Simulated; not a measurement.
# Nudged elastic band of CH7BN2O (part 1 of 2)

The run: nudged elastic band of CH7BN2O. Method and program: RKS B3LYP-D4/def2-SVP.

The run did not end well. It belongs to a series of runs on one base structure; here: band between the two ends.

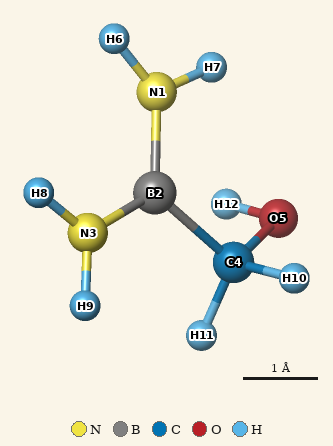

**Figure 1.** The input geometry (ball-and-stick view, seen at a tilt; atoms are numbered from 1 in the order of the input). Bond lengths as drawn: B–C 1.60 Å, B–N 1.41 to 1.42 Å, C–H 1.11 Å, C–O 1.43 Å, H–N 1.01 Å and H–O 0.97 Å.

Outcome:

| quantity | value |
| --- | --- |
| outcome | not converged |
| barrier, forward (band not converged) | 2.766 eV |
| barrier, backward | 2.045 eV |
| hardware | 2 threads of AMD EPYC (Zen 4), 16 GiB of memory available, shared host |
| wall time | 7.5 min (CPU time 14 min) |
| peak memory | 0.23 GiB |

The run did not converge: “NEB band did not converge after 60 iterations: max|band force component| = 1.08e0 eV/Å (threshold 5.0e-2); raise `neb.max_iterations` in a new run, which can start from the last band evaluated (`neb.initial_path`, with `crystal.atoms` and `neb.final_atoms` set to its first and last images), add images, or start from endpoints closer to local minima …” Its last values are not results.

Input file:
```yaml
crystal:
  periodic: [false, false, false]
  atoms:
    - { symbol: "N", position_ang: [-0.895527, 0.941295, 0.755047] }
    - { symbol: B, position_ang: [-0.017899, -0.113058, 0.411428] }
    - { symbol: "N", position_ang: [0.26298, -1.205219, 1.270006] }
    - { symbol: C, position_ang: [0.667158, -0.029745, -1.03302] }
    - { symbol: O, position_ang: [0.046731, 0.917183, -1.908078] }
    - { symbol: H, position_ang: [-1.363988, 1.052861, 1.644684] }
    - { symbol: H, position_ang: [-0.966141, 1.740561, 0.136514] }
    - { symbol: H, position_ang: [-0.093395, -1.295693, 2.213024] }
    - { symbol: H, position_ang: [0.857298, -1.975036, 0.992999] }
    - { symbol: H, position_ang: [1.713913, 0.306408, -0.916571] }
    - { symbol: H, position_ang: [0.736602, -1.031759, -1.509759] }
    - { symbol: H, position_ang: [-0.870732, 0.637003, -2.022274] }
basis:
  gaussian: { orbitals: def2-SVP }
hamiltonian:
  xc: b3lyp
  dispersion: d4
neb:
  order_check: false
  images: 5
  f_tol: 0.05
  max_iterations: 60
  final_atoms:
    - { symbol: "N", position_ang: [-0.39573398, 0.67383111, 0.64041344] }
    - { symbol: B, position_ang: [-0.58953347, -0.71762301, 0.78232527] }
    - { symbol: "N", position_ang: [-0.44977664, -1.40908277, 2.00994512] }
    - { symbol: C, position_ang: [0.99026148, 0.91711104, -2.33517385] }
    - { symbol: O, position_ang: [0.01790134, 1.61814377, -2.21770114] }
    - { symbol: H, position_ang: [-0.18502139, 1.2956336, 1.41231879] }
    - { symbol: H, position_ang: [-0.54287418, 1.15332825, -0.24215191] }
    - { symbol: H, position_ang: [-0.5957357, -2.40623046, 2.08330613] }
    - { symbol: H, position_ang: [-0.22865993, -0.96650477, 2.89411964] }
    - { symbol: H, position_ang: [1.38961746, 0.31730713, -1.48356932] }
    - { symbol: H, position_ang: [1.54192033, 0.83182193, -3.3048196] }
    - { symbol: H, position_ang: [-0.87536532, -1.36293482, -0.20501257] }
  initial_path:
    images:
      - { positions_ang: [[-0.895527, 0.941295, 0.755047], [-0.017899, -0.113058, 0.411428], [0.26298, -1.205219, 1.270006], [0.667158, -0.029745, -1.03302], [0.046731, 0.917183, -1.908078], [-1.363988, 1.052861, 1.644684], [-0.966141, 1.740561, 0.136514], [-0.093395, -1.295693, 2.213024], [0.857298, -1.975036, 0.992999], [1.713913, 0.306408, -0.916571], [0.736602, -1.031759, -1.509759], [-0.870732, 0.637003, -2.022274]] }
      - { positions_ang: [[-0.82197135, 0.99063877, 0.75318385], [0.01411506, -0.09288136, 0.34248988], [0.28207871, -1.22156178, 1.20685121], [0.69227832, -0.02568333, -1.11447225], [0.14963605, 0.99989877, -1.91994734], [-1.2460707, 1.01281755, 1.66850666], [-1.16894252, 1.55623132, 0.14992082], [-0.24096406, -1.40181265, 1.93960488], [0.85118967, -1.61318834, 1.32704142], [1.73376098, 0.16302782, -1.00999479], [0.57890111, -0.98874858, -1.61535123], [-0.74701127, 0.56606282, -1.69383312]] }
      - { positions_ang: [[-0.74841571, 1.03998254, 0.75132071], [0.04612912, -0.07270472, 0.27355177], [0.30117741, -1.23790457, 1.14369643], [0.71739865, -0.02162166, -1.1959245], [0.2525411, 1.08261455, -1.93181667], [-1.1281534, 0.9727741, 1.69232932], [-1.37174405, 1.37190163, 0.16332765], [-0.38853313, -1.50793231, 1.66618575], [0.84508135, -1.25134068, 1.66108384], [1.75360897, 0.01964765, -1.10341857], [0.42120023, -0.94573816, -1.72094347], [-0.62329053, 0.49512264, -1.36539225]] }
      - { positions_ang: [[-0.67486006, 1.08932631, 0.74945756], [0.07814318, -0.05252808, 0.20461365], [0.32027612, -1.25424735, 1.08054164], [0.74251897, -0.01755999, -1.27737675], [0.35544615, 1.16533032, -1.94368601], [-1.01023611, 0.93273064, 1.71615198], [-1.57454557, 1.18757195, 0.17673447], [-0.53610219, -1.61405196, 1.39276663], [0.83897302, -0.88949303, 1.99512626], [1.77345695, -0.12373253, -1.19684236], [0.26349934, -0.90272774, -1.8265357], [-0.4995698, 0.42418245, -1.03695137]] }
      - { positions_ang: [[-0.58181803, 0.95082791, 0.71310952], [-0.1444157, -0.27422639, 0.39718419], [0.06359187, -1.30585916, 1.3903428], [0.82509981, 0.29399702, -1.62997578], [0.24293122, 1.31626814, -2.03502439], [-0.73516453, 1.0536983, 1.61487425], [-1.23065511, 1.17615738, 0.03710568], [-0.55598003, -1.87811146, 1.62294646], [0.48309537, -0.91516361, 2.29479072], [1.64551045, 0.02328069, -1.29241801], [0.68963967, -0.32454451, -2.319297], [-0.62483497, -0.1715233, -0.75963844]] }
      - { positions_ang: [[-0.48877601, 0.81232951, 0.67676148], [-0.36697459, -0.4959247, 0.58975473], [-0.19309239, -1.35747097, 1.70014396], [0.90768064, 0.60555403, -1.98257481], [0.13041628, 1.46720596, -2.12636276], [-0.46009296, 1.17466595, 1.51359652], [-0.88676464, 1.16474282, -0.10252311], [-0.57585786, -2.14217096, 1.8531263], [0.12721772, -0.94083419, 2.59445518], [1.51756395, 0.17029391, -1.38799367], [1.11578, 0.25363871, -2.8120583], [-0.75010015, -0.76722906, -0.4823255]] }
      - { positions_ang: [[-0.39573398, 0.67383111, 0.64041344], [-0.58953347, -0.71762301, 0.78232527], [-0.44977664, -1.40908277, 2.00994512], [0.99026148, 0.91711104, -2.33517385], [0.01790134, 1.61814377, -2.21770114], [-0.18502139, 1.2956336, 1.41231879], [-0.54287418, 1.15332825, -0.24215191], [-0.5957357, -2.40623046, 2.08330613], [-0.22865993, -0.96650477, 2.89411964], [1.38961746, 0.31730713, -1.48356932], [1.54192033, 0.83182193, -3.3048196], [-0.87536532, -1.36293482, -0.20501257]] }
```

Run as:
```bash
dft run input.yaml --threads 2 --pin off --max-ram 3072MiB --backend cpu --events-out ev --progress --plain --runs-dir out
```

Output:
```
Engine: dft, x86_64-unknown-linux-gnu
Functional definition: B3LYP
  parameter a0 = 0.2
  parameter ax = 0.72
  parameter ac = 0.81
  exchange = (1 - a0 - ax)*slater_x + ax*b88_x + a0*exact_x
  correlation = (1 - ac)*vwn_rpa_c + ac*lyp_c
1179 factors; integrals over basis functions are off by at most 3.3e-4 eV
mean field evaluation 1: about -6838.9284 eV, gradient 8.0e1 eV
mean field evaluation 2: about -6829.6507 eV, gradient 1.0e2 eV
mean field evaluation 4: about -6851.6365 eV, gradient 4.2e0 eV
mean field evaluation 8: about -6851.7120 eV, gradient 7.0e-2 eV
mean field evaluation 16: about -6851.7120 eV, gradient 6.8e-6 eV
mean field -6851.71200905 eV, -251.7957720753 hartree, gradient 6.8e-6 eV, S^2 0.000000; 0 other end points of the search recorded, 0 dependent functions left out
the calculation of the forces begins
reference -6851.71225327 eV, -251.7957810501 hartree; 20, 20 occupied and 85, 85 virtual orbitals, 1179 factors
1171 factors; integrals over basis functions are off by at most 9.3e-4 eV
mean field evaluation 32: about -6851.0544 eV, gradient 1.1e-5 eV
mean field -6851.05443708 eV, -251.7716067512 hartree, gradient 1.1e-5 eV, S^2 0.000000; 0 other end points of the search recorded, 0 dependent functions left out
[... from here on the field's lines of each further geometry are left out, up to the last ...]
NEB iter   1: max|band force component| = 3.591e1 eV/Å  barrier→ = 7.2126 eV  barrier← = 6.4910 eV  Δτ_max = 0.2000 Å  (197 SCF iters)
NEB iter   2: max|band force component| = 3.503e0 eV/Å  barrier→ = 5.5832 eV  barrier← = 4.8616 eV  Δτ_max = 0.2000 Å  (177 SCF iters)
NEB iter   3: max|band force component| = 2.280e0 eV/Å  barrier→ = 5.4904 eV  barrier← = 4.7688 eV  Δτ_max = 0.1978 Å  (166 SCF iters)
NEB iter   4: max|band force component| = 4.944e0 eV/Å  barrier→ = 5.5298 eV  barrier← = 4.8082 eV  Δτ_max = 0.1016 Å  (167 SCF iters)
NEB iter   5: max|band force component| = 4.178e0 eV/Å  barrier→ = 4.7795 eV  barrier← = 4.0579 eV  Δτ_max = 0.1038 Å  (154 SCF iters)
NEB iter   6: max|band force component| = 2.327e0 eV/Å  barrier→ = 3.7495 eV  barrier← = 3.0279 eV  Δτ_max = 0.1028 Å  (151 SCF iters)
NEB iter   7: max|band force component| = 2.006e0 eV/Å  barrier→ = 3.1259 eV  barrier← = 2.4043 eV  Δτ_max = 0.1017 Å  (149 SCF iters)
NEB iter   8: max|band force component| = 2.885e0 eV/Å  barrier→ = 2.7107 eV  barrier← = 1.9891 eV  Δτ_max = 0.0500 Å  (150 SCF iters)
NEB iter   9: max|band force component| = 2.485e0 eV/Å  barrier→ = 2.4331 eV  barrier← = 1.7115 eV  Δτ_max = 0.0500 Å  (150 SCF iters)
NEB iter  10: max|band force component| = 1.111e0 eV/Å  barrier→ = 2.2082 eV  barrier← = 1.4866 eV  Δτ_max = 0.0997 Å  (150 SCF iters)
NEB iter  11: max|band force component| = 1.980e0 eV/Å  barrier→ = 1.9600 eV  barrier← = 1.2384 eV  Δτ_max = 0.0506 Å  (149 SCF iters)
NEB iter  12: max|band force component| = 8.920e-1 eV/Å  barrier→ = 1.8223 eV  barrier← = 1.1007 eV  Δτ_max = 0.1001 Å  (150 SCF iters)
NEB iter  13: max|band force component| = 6.942e-1 eV/Å  barrier→ = 1.6883 eV  barrier← = 0.9667 eV  Δτ_max = 0.1003 Å  (148 SCF iters)
NEB iter  14: max|band force component| = 1.831e0 eV/Å  barrier→ = 1.6132 eV  barrier← = 0.8916 eV  Δτ_max = 0.0504 Å  (149 SCF iters)
NEB iter  15: max|band force component| = 7.467e-1 eV/Å  barrier→ = 1.5804 eV  barrier← = 0.8588 eV  Δτ_max = 0.1010 Å  (149 SCF iters)
NEB iter  16: max|band force component| = 1.916e0 eV/Å  barrier→ = 1.5236 eV  barrier← = 0.8020 eV  Δτ_max = 0.0507 Å  (149 SCF iters)
NEB iter  17: max|band force component| = 5.203e-1 eV/Å  barrier→ = 1.4943 eV  barrier← = 0.7727 eV  Δτ_max = 0.1011 Å  (150 SCF iters)
NEB iter  18: max|band force component| = 2.024e0 eV/Å  barrier→ = 1.4839 eV  barrier← = 0.7623 eV  Δτ_max = 0.0506 Å  (147 SCF iters)
NEB iter  19: max|band force component| = 1.341e0 eV/Å  barrier→ = 1.4770 eV  barrier← = 0.7553 eV  Δτ_max = 0.0500 Å  (152 SCF iters)
NEB iter  20: max|band force component| = 8.027e-1 eV/Å  barrier→ = 1.4806 eV  barrier← = 0.7590 eV  Δτ_max = 0.0508 Å  (148 SCF iters)
NEB iter  21: max|band force component| = 1.770e0 eV/Å  barrier→ = 1.4790 eV  barrier← = 0.7574 eV  Δτ_max = 0.0251 Å  (147 SCF iters)
NEB iter  22: max|band force component| = 6.838e-1 eV/Å  barrier→ = 1.4724 eV  barrier← = 0.7508 eV  Δτ_max = 0.0505 Å  (155 SCF iters)
NEB iter  23: max|band force component| = 7.814e-1 eV/Å  barrier→ = 1.4894 eV  barrier← = 0.7678 eV  Δτ_max = 0.1007 Å  (148 SCF iters)
NEB iter  24: max|band force component| = 7.491e-1 eV/Å  barrier→ = 1.5607 eV  barrier← = 0.8391 eV  Δτ_max = 0.1010 Å  (146 SCF iters)
NEB iter  25: max|band force component| = 7.015e-1 eV/Å  barrier→ = 1.6299 eV  barrier← = 0.9083 eV  Δτ_max = 0.0999 Å  (146 SCF iters)
NEB iter  26: max|band force component| = 1.527e0 eV/Å  barrier→ = 1.6913 eV  barrier← = 0.9697 eV  Δτ_max = 0.0507 Å  (149 SCF iters)
NEB iter  27: max|band force component| = 7.716e-1 eV/Å  barrier→ = 1.6716 eV  barrier← = 0.9500 eV  Δτ_max = 0.1010 Å  (147 SCF iters)
NEB iter  28: max|band force component| = 1.111e0 eV/Å  barrier→ = 1.7823 eV  barrier← = 1.0607 eV  Δτ_max = 0.0502 Å  (141 SCF iters)
NEB iter  29: max|band force component| = 7.357e-1 eV/Å  barrier→ = 1.8191 eV  barrier← = 1.0975 eV  Δτ_max = 0.1005 Å  (152 SCF iters)
NEB iter  30: max|band force component| = 6.584e-1 eV/Å  barrier→ = 1.8326 eV  barrier← = 1.1109 eV  Δτ_max = 0.1019 Å  (145 SCF iters)
NEB iter  31: max|band force component| = 2.327e0 eV/Å  barrier→ = 1.7918 eV  barrier← = 1.0702 eV  Δτ_max = 0.0518 Å  (146 SCF iters)
NEB iter  32: max|band force component| = 7.450e-1 eV/Å  barrier→ = 1.7647 eV  barrier← = 1.0431 eV  Δτ_max = 0.0510 Å  (144 SCF iters)
NEB iter  33: max|band force component| = 1.499e0 eV/Å  barrier→ = 1.7939 eV  barrier← = 1.0723 eV  Δτ_max = 0.0251 Å  (148 SCF iters)
NEB iter  34: max|band force component| = 9.051e-1 eV/Å  barrier→ = 1.8109 eV  barrier← = 1.0893 eV  Δτ_max = 0.0503 Å  (146 SCF iters)
NEB iter  35: max|band force component| = 6.046e-1 eV/Å  barrier→ = 1.8687 eV  barrier← = 1.1471 eV  Δτ_max = 0.0503 Å  (143 SCF iters)
NEB iter  36: max|band force component| = 7.011e-1 eV/Å  barrier→ = 1.9757 eV  barrier← = 1.2541 eV  Δτ_max = 0.0252 Å  (147 SCF iters)
NEB iter  37: max|band force component| = 6.919e-1 eV/Å  barrier→ = 2.0344 eV  barrier← = 1.3128 eV  Δτ_max = 0.0503 Å  (155 SCF iters)
NEB iter  38: max|band force component| = 7.569e-1 eV/Å  barrier→ = 2.1807 eV  barrier← = 1.4591 eV  Δτ_max = 0.1013 Å  (149 SCF iters)
NEB iter  39: max|band force component| = 8.477e-1 eV/Å  barrier→ = 2.5128 eV  barrier← = 1.7912 eV  Δτ_max = 0.1009 Å  (151 SCF iters)
NEB iter  40: max|band force component| = 8.429e-1 eV/Å  barrier→ = 2.8071 eV  barrier← = 2.0855 eV  Δτ_max = 0.0501 Å  (152 SCF iters)
NEB iter  41: max|band force component| = 7.373e-1 eV/Å  barrier→ = 2.9108 eV  barrier← = 2.1892 eV  Δτ_max = 0.0252 Å  (143 SCF iters)
NEB iter  42: max|band force component| = 6.695e-1 eV/Å  barrier→ = 2.9126 eV  barrier← = 2.1909 eV  Δτ_max = 0.0500 Å  (152 SCF iters)
NEB iter  43: max|band force component| = 1.550e0 eV/Å  barrier→ = 2.8920 eV  barrier← = 2.1704 eV  Δτ_max = 0.0251 Å  (144 SCF iters)
NEB iter  44: max|band force component| = 7.389e-1 eV/Å  barrier→ = 2.8751 eV  barrier← = 2.1535 eV  Δτ_max = 0.0503 Å  (147 SCF iters)
NEB iter  45: max|band force component| = 1.036e0 eV/Å  barrier→ = 2.8885 eV  barrier← = 2.1669 eV  Δτ_max = 0.0251 Å  (151 SCF iters)
NEB iter  46: max|band force component| = 7.838e-1 eV/Å  barrier→ = 2.8833 eV  barrier← = 2.1617 eV  Δτ_max = 0.0126 Å  (148 SCF iters)
NEB iter  47: max|band force component| = 7.905e-1 eV/Å  barrier→ = 2.8833 eV  barrier← = 2.1617 eV  Δτ_max = 0.0251 Å  (148 SCF iters)
NEB iter  48: max|band force component| = 8.377e-1 eV/Å  barrier→ = 2.9071 eV  barrier← = 2.1855 eV  Δτ_max = 0.0250 Å  (144 SCF iters)
NEB iter  49: max|band force component| = 1.076e0 eV/Å  barrier→ = 2.9405 eV  barrier← = 2.2189 eV  Δτ_max = 0.0126 Å  (147 SCF iters)
NEB iter  50: max|band force component| = 8.614e-1 eV/Å  barrier→ = 2.9552 eV  barrier← = 2.2336 eV  Δτ_max = 0.0252 Å  (146 SCF iters)
NEB iter  51: max|band force component| = 8.932e-1 eV/Å  barrier→ = 2.9669 eV  barrier← = 2.2453 eV  Δτ_max = 0.0251 Å  (146 SCF iters)
NEB iter  52: max|band force component| = 1.339e0 eV/Å  barrier→ = 2.9562 eV  barrier← = 2.2346 eV  Δτ_max = 0.0125 Å  (146 SCF iters)
NEB iter  53: max|band force component| = 9.431e-1 eV/Å  barrier→ = 2.9559 eV  barrier← = 2.2343 eV  Δτ_max = 0.0250 Å  (146 SCF iters)
NEB iter  54: max|band force component| = 9.754e-1 eV/Å  barrier→ = 2.9756 eV  barrier← = 2.2540 eV  Δτ_max = 0.0250 Å  (147 SCF iters)
NEB iter  55: max|band force component| = 1.013e0 eV/Å  barrier→ = 2.9952 eV  barrier← = 2.2736 eV  Δτ_max = 0.0250 Å  (143 SCF iters)
NEB iter  56: max|band force component| = 1.222e0 eV/Å  barrier→ = 3.0097 eV  barrier← = 2.2881 eV  Δτ_max = 0.0125 Å  (146 SCF iters)
NEB iter  57: max|band force component| = 1.040e0 eV/Å  barrier→ = 3.0116 eV  barrier← = 2.2900 eV  Δτ_max = 0.0251 Å  (146 SCF iters)
NEB iter  58: max|band force component| = 1.063e0 eV/Å  barrier→ = 2.9908 eV  barrier← = 2.2692 eV  Δτ_max = 0.0504 Å  (148 SCF iters)
NEB iter  59: max|band force component| = 1.680e0 eV/Å  barrier→ = 2.8641 eV  barrier← = 2.1424 eV  Δτ_max = 0.0252 Å  (144 SCF iters)
the calculation of the forces begins
reference -6850.85815336 eV, -251.7643934575 hartree; 20, 20 occupied and 85, 85 virtual orbitals, 1176 factors
these checks for a lower state are left out or cut short: starts, cluster_reference, orbital_swaps, neighbouring_geometries, increment
1173 factors; integrals over basis functions are off by at most 8.9e-4 eV
mean field -6850.89940324 eV, -251.7659093626 hartree, gradient 1.5e-5 eV, S^2 0.000000; 0 other end points of the search recorded, 0 dependent functions left out
the calculation of the forces begins
reference -6850.89965827 eV, -251.7659187349 hartree; 20, 20 occupied and 85, 85 virtual orbitals, 1173 factors
NEB iter  60: max|band force component| = 1.081e0 eV/Å  barrier→ = 2.7661 eV  barrier← = 2.0445 eV  Δτ_max = 0.0501 Å  (146 SCF iters)
```
